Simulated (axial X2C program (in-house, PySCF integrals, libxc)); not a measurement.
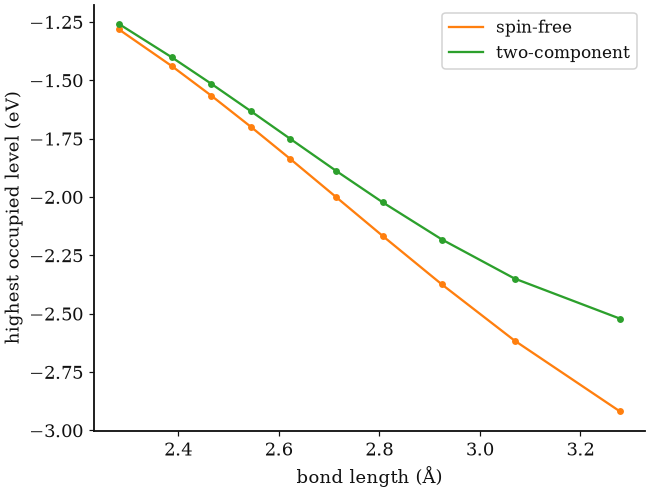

Highest occupied level of AtBe⁻ without and with spin-orbit coupling, each for the lowest determinant of its search. Two-component run: Diatomic molecule, all-electron two-component X2C with atomic mean field, collinear spin, one determinant with the occupation by ω held, closed shells restricted. Computed with an in-house axial X2C program; basis dyall-acv3z and dyall-av3z; with the Gaunt term; method HF; charged fragment At-; Ω = 0. The other run uses one-electron spin-free X2C with complex orbitals, without the two-electron relativistic terms, so the difference isn't spin-orbit coupling alone; closed shells. Straight lines join the computed points.

> Order the curves at 3.28 Å, where they differ most.

spin-free −2.92, two-component −2.52 eV, from lowest to highest.

> Give the values at the computed points.

In eV:
```tsv
bond length (Å)	spin-free	two-component
2.28	−1.28	−1.26
2.39	−1.44	−1.40
2.47	−1.57	−1.52
2.54	−1.70	−1.63
2.62	−1.84	−1.75
2.71	−2.00	−1.89
2.81	−2.17	−2.02
2.92	−2.38	−2.18
3.07	−2.62	−2.35
3.28	−2.92	−2.52
```

Of two timed runs behind this (inputs of 2 atoms), the shorter took 2.2 s of wall time and the longer 4.7 s, on one thread of Arm Neoverse V2. The hosts were shared, so the times are rough.
